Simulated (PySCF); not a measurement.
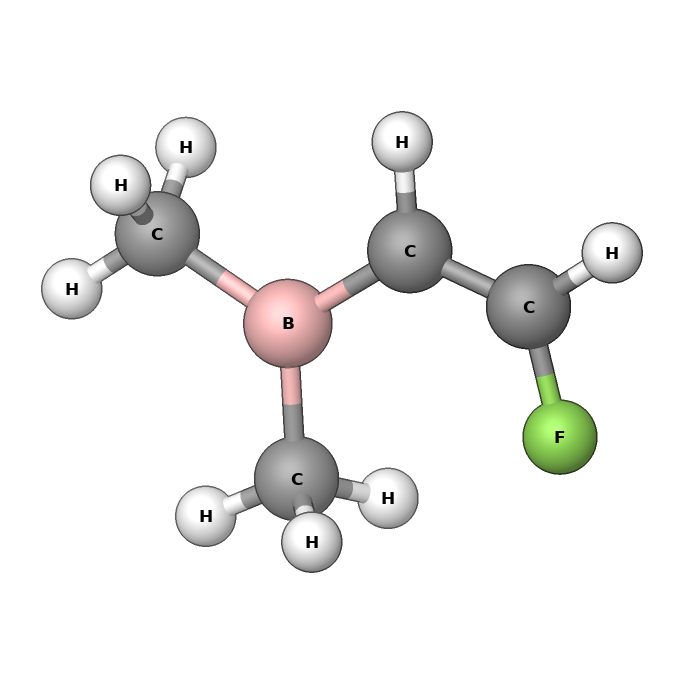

The picture shows a molecular structure as a ball-and-stick model.

Count the atoms of each element.

Answer. C₄H₈BF, 14 atoms: 4 carbon, 8 hydrogen, 1 boron and 1 fluorine.

Give a SMILES string for it.

Answer. CB(C)/C=C\F

How many bonds of each kind are drawn?

Answer. 8 C–H, 3 C–B, 1 C–C, 1 C–F.

Name some functional groups or characteristic bonds that it holds.

Answer. Among them: alkene, C–F bond.

More results for the same structure follow; atom numbers are the same in all pictures, views and colours differ. The geometry was computed by an optimisation with PBE0-D3(BJ)/def2-SVP. No frequency run is at hand to confirm it as a minimum.

## Bond orders

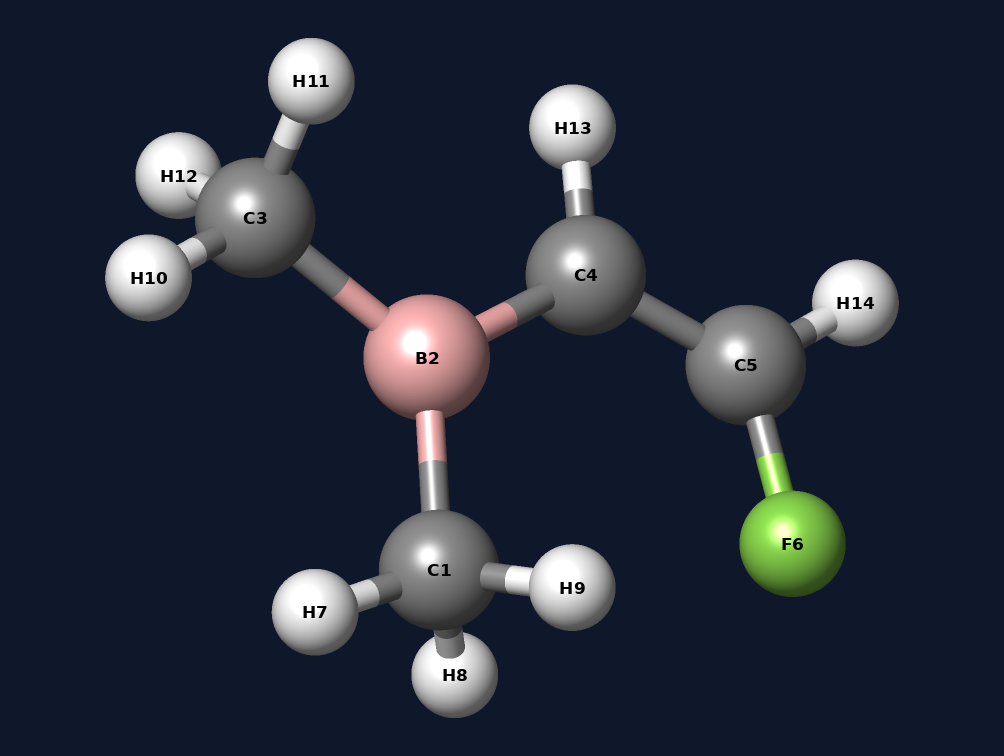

Every bond is drawn as one stick. No frequency run is at hand to confirm it as a minimum. Computed with PBE0/6-31G (PySCF 2.14.0).

Which bond has the highest Mayer bond order?

Answer. C4–C5, 1.77, at a length of 1.337 Å.

List the Mayer bond orders of C1–B2, C1–H7, C1–H8, C1–H9, B2–C3, B2–C4, C3–H10, C3–H11, C3–H12, C4–C5, C4–H13, C5–F6, C5–H14. Atoms whose distances differ by more than 0.02 Å in this geometry are listed apart.

```tsv
bond	Mayer order	length (Å)
C1–B2	0.99	1.573
C1–H7	0.94	1.099
C1–H8	0.93	1.103
C1–H9	0.93	1.104
B2–C3	0.95	1.575
B2–C4	0.98	1.563
C3–H10	0.95	1.099
C3–H11	0.93	1.105
C3–H12	0.93	1.106
C4–C5	1.77	1.337
C4–H13	0.92	1.096
C5–F6	0.90	1.327
C5–H14	0.91	1.097
```

## Charges

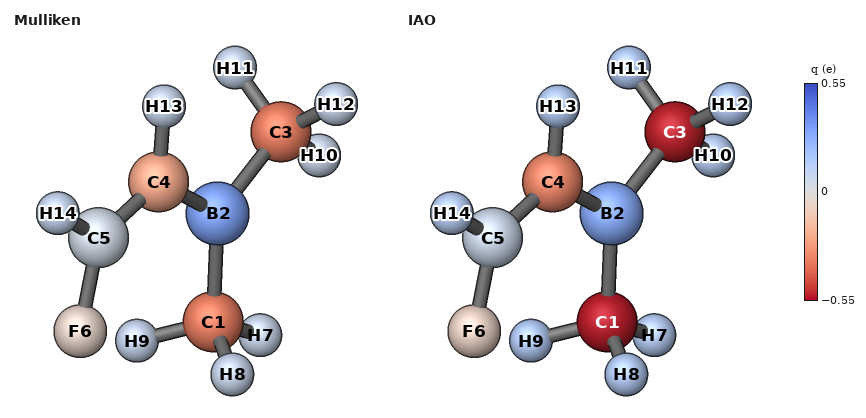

Atomic charges of one calculation by 2 schemes, on one colour scale. No frequency run is at hand to confirm it as a minimum. Computed with PBE0/STO-3G (PySCF 2.14.0).

Which scheme gives the most polar picture (largest mean size of the charges)?

Answer. The IAO charges are the largest in size here.

On which atom do the schemes disagree most?

Answer. On C1 (from −0.52 to −0.34 e); C3 (from −0.52 to −0.34 e).

List the charges (e), one line for each set of equivalent atoms. Atoms whose distances differ by more than 0.02 Å in this geometry are listed apart.

| atom | Mulliken | IAO |
| --- | --- | --- |
| C1 | −0.34 | −0.52 |
| B2 | 0.30 | 0.28 |
| C3 | −0.34 | −0.52 |
| C4 | −0.22 | −0.32 |
| C5 | 0.04 | 0.06 |
| F6 | −0.05 | −0.07 |
| H7 | 0.07 | 0.13 |
| H8 | 0.08 | 0.14 |
| H9 | 0.08 | 0.14 |
| H10 | 0.07 | 0.13 |
| H11 | 0.08 | 0.14 |
| H12 | 0.08 | 0.14 |
| H13 | 0.07 | 0.14 |
| H14 | 0.08 | 0.13 |

## Levels of theory compared

No frequency run is at hand to confirm it as a minimum. Program: PySCF 2.14.0.

Compare lowest singlet excitation (eV), HOMO energy (eV), polarisability (bohr³) at these levels: PBE0/6-31+G*; PBE0/aug-cc-pVDZ; PBE0/def2-SVP; PBE0/def2-TZVP; PBE0/def2-TZVPD.

```tsv
level	lowest singlet excitation (eV)	HOMO energy (eV)	polarisability (bohr³)
PBE0/6-31+G*	5.65	−7.82	62.1
PBE0/aug-cc-pVDZ	5.62	−7.83	67.4
PBE0/def2-SVP	5.68	−7.74	56.4
PBE0/def2-TZVP	5.65	−7.81	63.8
PBE0/def2-TZVPD	5.63	−7.84	67.3
```

## Dipole moment

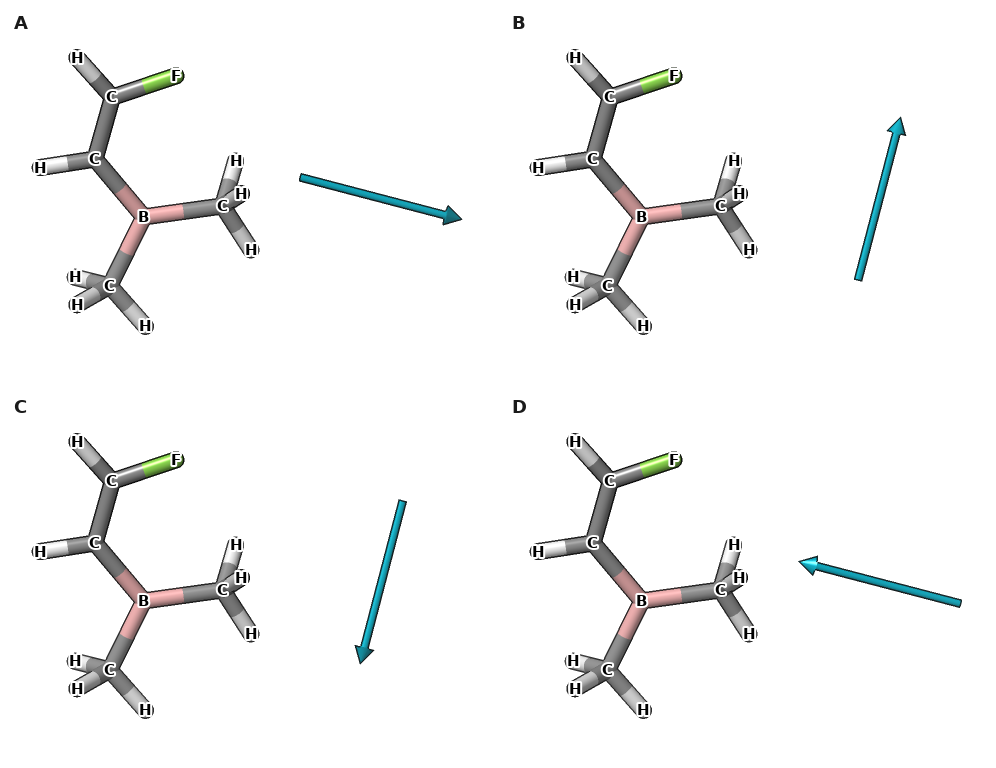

The same molecule four times, each with an arrow. No frequency run is at hand to confirm it as a minimum. Level of theory: LC-wPBE/pcSseg-1, gas phase (PySCF 2.14.0).

Which arrow points along the dipole moment, from the negative to the positive end?

Answer. D. The dipole moment is 1.35 D.

Mulliken values depend strongly on the basis set and can even reverse the polarity of a bond.

Run times: 9 timed runs behind this (inputs of 14 atoms) needed 2.9 to 43 s of wall time each (median 19 s), on one thread of Intel Xeon Platinum 8488C. Among them: PBE0/STO-3G NMR shielding, 2.9 s; TDDFT PBE0/def2-SVP, 12 s; TDDFT PBE0/6-31+G*, 12 s; TDDFT PBE0/aug-cc-pVDZ, 26 s; TDDFT PBE0/def2-TZVP, 29 s; TDDFT PBE0/def2-TZVPD, 43 s. Each time covers all that its run computed. The hosts were shared, so the times are rough.
